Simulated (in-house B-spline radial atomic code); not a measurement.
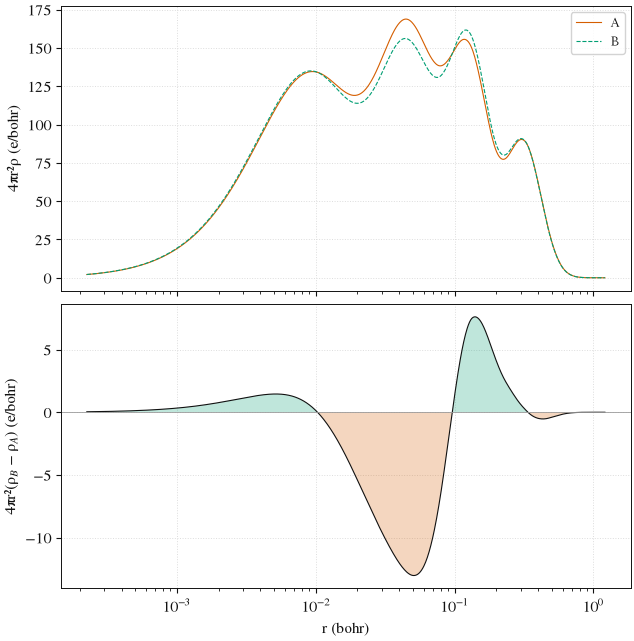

The actinium ion Ac⁴⁰⁺ was computed in two configurations: [He] 2s2 2p5 3s2 3p6 3d10 4s2 4p6 4d10 4f4 (2p1/2: 2, 2p3/2: 3, 4f5/2: 1.7143, 4f7/2: 2.2857); [Ne] 3s1 3p6 3d10 4s2 4p6 4d10 4f4 (open shells shared over both j by 2j + 1). Computed with an in-house B-spline radial code: Dirac-Hartree-Fock, average of configuration, Fermi nucleus, basis-set limit.

The plot shows both radial densities and the radial density of run B less that of run A; on the logarithmic r axis, areas aren't charges.

**Which run is A and which is B? Where does the charge move?**

A is [Ne] 3s1 3p6 3d10 4s2 4p6 4d10 4f4 (open shells shared over both j by 2j + 1); B is [He] 2s2 2p5 3s2 3p6 3d10 4s2 4p6 4d10 4f4 (2p1/2: 2, 2p3/2: 3, 4f5/2: 1.7143, 4f7/2: 2.2857). B holds 0.82 electrons more than A where the difference is positive (most at r = 0.14 bohr) and 0.82 electrons fewer where it is negative (most at r = 0.051 bohr), with no net change. The energy of B less that of A is 10.92 keV.

Of two timed runs behind this, the shorter took 0.66 s of wall time and the longer 0.69 s, on one thread (processor not recorded).
